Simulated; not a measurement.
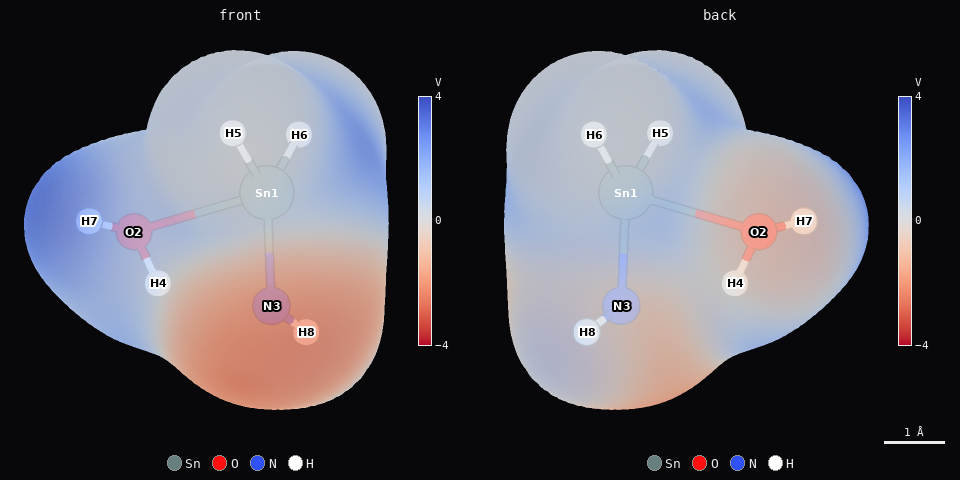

H$_{5}$NOSn. The molecular electrostatic potential painted on the density surface at 0.002 e/bohr³, seen from the front and from behind; red is negative and blue positive.

The product side of a reaction path; geometry: PBE0-D4/def2-TZVP; core potentials replace the inner electrons of Sn.

Theory: RKS PBE0-D4/def2-TZVPP.

Input

```
crystal:
  periodic: [false, false, false]
  atoms:
    - {symbol: Sn, position_ang: [-0.591632, 0.533773, 0.625830]}
    - {symbol: O, position_ang: [1.394509, -0.554451, -0.172620]}
    - {symbol: N, position_ang: [-1.228711, -0.242756, -1.012131]}
    - {symbol: H, position_ang: [0.744535, -0.757529, -0.893354]}
    - {symbol: H, position_ang: [0.142372, 2.075690, 0.558349]}
    - {symbol: H, position_ang: [-0.728566, 0.021706, 2.257899]}
    - {symbol: H, position_ang: [2.120947, -0.053232, -0.559492]}
    - {symbol: H, position_ang: [-1.853454, -1.023301, -0.804481]}
basis:
  gaussian: {orbitals: def2-TZVPP}
hamiltonian: {xc: pbe0, dispersion: d4}
output: {orbitals: {seedname: orbitals}}
```

Command:

```sh
dft run in.yaml --threads 4 --pin off --events-out ev --progress --plain --max-ram 9574MiB
```

Q: Describe the electrostatic potential map.

A: The most negative region (about −2.3 V) lies over N3, the most positive (about +3.0 V) over H7. N3 is a likely acceptor of a hydrogen bond.

Timing: the PBE0-D4/def2-TZVPP run behind this (8 atoms in its input) took 1.5 s (wall time) on 4 threads of Arm Neoverse V2. The host was shared with other jobs. The program was a development build.
